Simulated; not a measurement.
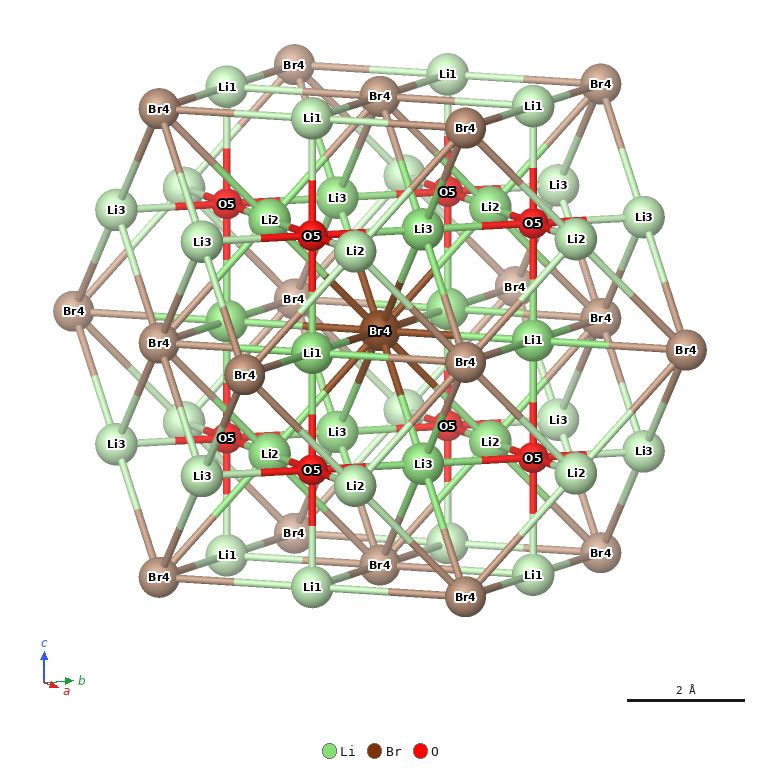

Figure 1. The structure as given in the input (ball-and-stick view of the cell of the calculation, seen slightly off an axis; neighbours outside the cell are drawn fainter; atoms are numbered from 1 in the order of the input).

**Li3BrO: one change and its effect**

System: Li3BrO (Pm-3m, 5 atoms in the cell).
Method of the first run: DFT PBE, scalar-relativistic, plane waves, PAW, no spin polarisation.

The structure was made by a generator, so it may or may not be a known phase. Text and figures count atoms from 1; the logs count them from 0 in places.

## Input, the first run
```yaml
crystal:
  lattice:
    - [4.0660563721, 0.0, 0.0]
    - [0.0, 4.0660563721, 0.0]
    - [0.0, 0.0, 4.0660563721]
  atoms:
    - { symbol: Li, position: [0.0, 0.0, 0.5] }
    - { symbol: Li, position: [0.5, 0.0, 0.0] }
    - { symbol: Li, position: [0.0, 0.5, 0.0] }
    - { symbol: Br, position: [0.5, 0.5, 0.5] }
    - { symbol: O, position: [0.0, 0.0, 0.0] }
basis:
  ecutwfc: 420
kpoints:
  mp_grid: { grid: [6, 6, 6] }
hamiltonian:
  xc: pbe
scf:
  occupations: { method: gaussian, width: 0.02 }
output:
  forces: true
  stress: true
  eigenvalues: true
```

Launched with:
```bash
dft run input.yaml --threads 1 --pin off --max-ram 2048MiB --backend cpu --events-out ev --progress --plain --runs-dir out
```

Hardware: 1 thread of Arm Neoverse V2, 128 GiB of memory available, shared host.

## Output, shortened to warnings, some set-up lines, iterations and results (the first run)
```
Basis set: ecut = 420 eV, 1357 PW (Γ), exchange–correlation on 60×60×60 points (8 copies of the dense FFT grid, shifted against one another)
Symmetry: 48 space group operations
k-points: 20 of 216
Initial density: superposition of atomic densities (neutral atoms: chi_scale 0, normalization atom), corrected by the library's trained network
[...]
SCF iter   1: F=—  HF=-3970.658149 eV  |F-HF|=—  |Δ(HF+E_count)|=         —  Δρ=9.18e-4  dr2=7.67e-4  ethr=1.77e-3  ⟨swp⟩=7.2  Hψ=1754  notcnv=0
SCF iter   2: F=—  HF=-3970.658152 eV  |F-HF|=—  |Δ(HF+E_count)|=   2.57e-6  Δρ=2.63e-4  dr2=2.57e-5  ethr=3.49e-6  ⟨swp⟩=2.1  Hψ=687  notcnv=0  defer=14
SCF iter   3: F=—  HF=-3970.658133 eV  |F-HF|=—  |Δ(HF+E_count)|=   1.95e-5  Δρ=1.35e-4  dr2=5.32e-6  ethr=1.17e-7  ⟨swp⟩=2.4  Hψ=494  notcnv=0
SCF iter   4: F=—  HF=-3970.658159 eV  |F-HF|=—  |Δ(HF+E_count)|=   2.63e-5  Δρ=8.48e-5  dr2=4.72e-6  ethr=2.42e-8  ⟨swp⟩=2.0  Hψ=460  notcnv=0
SCF iter   5: F=-3970.658159 eV  HF=-3970.658159 eV  |F-HF|=1.17e-7  |Δ(HF+E_count)|=   1.73e-7  Δρ=1.23e-5  dr2=9.45e-8  ethr=2.14e-8  ⟨swp⟩=2.0  Hψ=380  notcnv=0
SCF iter   6: F=-3970.658159 eV  HF=-3970.658159 eV  |F-HF|=2.23e-9  |Δ(HF+E_count)|=   1.49e-7  Δρ=3.66e-6  dr2=5.76e-9  ethr=4.30e-10  ⟨swp⟩=3.0  Hψ=1207  notcnv=0
SCF 1 converged in 6 iterations: F = -3970.658159 eV  dr2 = 5.76e-9
SCF converged after 6 iterations
Free energy (F): -3970.658159 eV
Harris-Foulkes:  -3970.658159 eV  (|F-HF|=2.23e-9)
Internal energy: -3970.658159 eV  (E = F + TS)
E sigma→0 (E₀):  -3970.658159 eV
Fermi energy:    5.188459 eV
--- Per-component energies (eV) ---
  E_band       = -273.811667
  E_kinetic    = 375.330118
  E_local      = -936.366377  (includes V_loc(G=0)·N_el)
  E_nonlocal   = 18.751953
  E_hartree    = 297.864437
  E_xc         = -372.776541
  E_vxc        = -242.189295  (∫ρ·V_xc dr)
  E_paw        = -2467.479587  (= ΣΔE_a)
  E_vpaw       = -85.067949  (= ΣTr[D̂ρ^β])
  E_aug_tail   = 0.002538  (compensation charges beyond the density's cutoff)
  E_ewald      = -885.984700
  E_smearing   = -0.000000  (= −TS)
  E_closure    = -0.000000  (closes the sum)
  Σ components = -3970.658159   (vs F -3970.658159, Δ=0.00e0)
--- Forces (eV/Å), atoms counted from 1 ---
  atom   1  Li     0.00000000     0.00000000     0.00000000
  atom   2  Li     0.00000000    -0.00000000    -0.00000000
  atom   3  Li     0.00000000     0.00000000    -0.00000000
  atom   4  Br     0.00000000    -0.00000000    -0.00000000
  atom   5  O      0.00000000     0.00000000    -0.00000000
  max |Σ_I F_I| component: 1.03e-29 eV/Å
--- Stress (GPa, compression-positive) ---
       -2.564653       0.000000       0.000000
        0.000000      -2.564653       0.000000
        0.000000      -0.000000      -2.564653
  P = ⅓ Tr σ = -2.5647 GPa (-25.647 kbar)
```

The second run used a changed input.

## The two runs side by side

| quantity | the first run | the second run |
| --- | --- | --- |
| outcome | converged | converged |
| free energy per atom (eV) | −794.1316 | −792.5531 |
| gap on the mesh (eV) | 4.04 | 4.02 |
| pressure (GPa) | −2.56 | −4.00 |
| largest force (eV/Å) | 0.000 | 0.000 |
| SCF iterations | 6 | 7 |
| irreducible k-points | 20 | 20 |
| plane waves at Γ | 1357 | 437 |
| wall time (shared host) | 1.6 s | 0.73 s |

What was changed in the input?

The change (lines with − go, lines with + come):
```diff
-  ecutwfc: 420
+  ecutwfc: "14.7 Ry"
```

The free energy of the second run is 1578.6 meV per atom higher, which measures how much it depends on this numerical setting. The pressure goes from −2.56 to −4.00 GPa. More plane waves can only lower the energy of a fixed Hamiltonian, so the higher cutoff gives the lower value. The SCF takes 7 iterations against 6. The plane waves at Γ go from 1357 to 437.

## Output, shortened to warnings, some set-up lines, iterations and results (the second run)
```
Warning: basis.ecutwfc = 200.00368890801178 eV is below the records' recommended 420 eV, and the density's cutoff is lower with it unless basis.ecutrho_ratio is high enough to keep the records' density cutoff: compare with a run at a higher cutoff
Basis set: ecut = 200.00368890801178 eV, 437 PW (Γ), exchange–correlation on 40×40×40 points (8 copies of the dense FFT grid, shifted against one another)
Symmetry: 48 space group operations
k-points: 20 of 216
Initial density: superposition of atomic densities (neutral atoms: chi_scale 0, normalization atom), corrected by the library's trained network
[...]
SCF iter   1: F=—  HF=-3963.368745 eV  |F-HF|=—  |Δ(HF+E_count)|=         —  Δρ=8.16e-2  dr2=2.33e0  ethr=1.77e-3  ⟨swp⟩=5.4  Hψ=1610  notcnv=0
SCF iter   2: F=—  HF=-3962.820658 eV  |F-HF|=—  |Δ(HF+E_count)|=   5.48e-1  Δρ=3.15e-2  dr2=2.59e-1  ethr=1.77e-3  ⟨swp⟩=2.0  Hψ=717  notcnv=0  defer=18
SCF iter   3: F=—  HF=-3962.765644 eV  |F-HF|=—  |Δ(HF+E_count)|=   5.50e-2  Δρ=4.43e-3  dr2=4.67e-3  ethr=1.18e-3  ⟨swp⟩=2.0  Hψ=535  notcnv=0  defer=20
SCF iter   4: F=—  HF=-3962.767203 eV  |F-HF|=—  |Δ(HF+E_count)|=   1.56e-3  Δρ=4.29e-4  dr2=8.81e-5  ethr=2.12e-5  ⟨swp⟩=2.0  Hψ=537  notcnv=0
SCF iter   5: F=—  HF=-3962.765330 eV  |F-HF|=—  |Δ(HF+E_count)|=   1.87e-3  Δρ=8.39e-5  dr2=4.55e-6  ethr=4.01e-7  ⟨swp⟩=2.0  Hψ=460  notcnv=0
SCF iter   6: F=—  HF=-3962.765332 eV  |F-HF|=—  |Δ(HF+E_count)|=   2.25e-6  Δρ=1.37e-5  dr2=1.22e-7  ethr=2.07e-8  ⟨swp⟩=2.0  Hψ=423  notcnv=0
SCF iter   7: F=-3962.765332 eV  HF=-3962.765332 eV  |F-HF|=5.57e-9  |Δ(HF+E_count)|=   8.47e-8  Δρ=3.08e-6  dr2=4.41e-9  ethr=4.55e-10  ⟨swp⟩=4.8  Hψ=1187  notcnv=0
SCF 1 converged in 7 iterations: F = -3962.765332 eV  dr2 = 4.41e-9
SCF converged after 7 iterations
Free energy (F): -3962.765332 eV
Harris-Foulkes:  -3962.765332 eV  (|F-HF|=5.57e-9)
Internal energy: -3962.765332 eV  (E = F + TS)
E sigma→0 (E₀):  -3962.765332 eV
Fermi energy:    5.237569 eV
--- Per-component energies (eV) ---
  E_band       = -277.271585
  E_kinetic    = 387.514791
  E_local      = -921.028538  (includes V_loc(G=0)·N_el)
  E_nonlocal   = 6.880104
  E_hartree    = 290.241087
  E_xc         = -376.753058
  E_vxc        = -247.573968  (∫ρ·V_xc dr)
  E_paw        = -2463.665546  (= ΣΔE_a)
  E_vpaw       = -83.576858  (= ΣTr[D̂ρ^β])
  E_aug_tail   = 0.030529  (compensation charges beyond the density's cutoff)
  E_ewald      = -885.984700
  E_smearing   = -0.000000  (= −TS)
  E_closure    = -0.000000  (closes the sum)
  Σ components = -3962.765332   (vs F -3962.765332, Δ=0.00e0)
--- Forces (eV/Å), atoms counted from 1 ---
  atom   1  Li     0.00000000    -0.00000000     0.00000000
  atom   2  Li     0.00000000    -0.00000000     0.00000000
  atom   3  Li     0.00000000     0.00000000     0.00000000
  atom   4  Br     0.00000000     0.00000000     0.00000000
  atom   5  O     -0.00000000     0.00000000     0.00000000
  max |Σ_I F_I| component: 4.77e-30 eV/Å
--- Stress (GPa, compression-positive) ---
       -3.998848       0.000000       0.000000
        0.000000      -3.998848       0.000000
        0.000000       0.000000      -3.998848
  P = ⅓ Tr σ = -3.9988 GPa (-39.988 kbar)
```

For the second run: These settings are looser than, or depart from, a standard set-up, so the numbers are not reference values for this system. Warnings: the cutoff is below the recommended one.
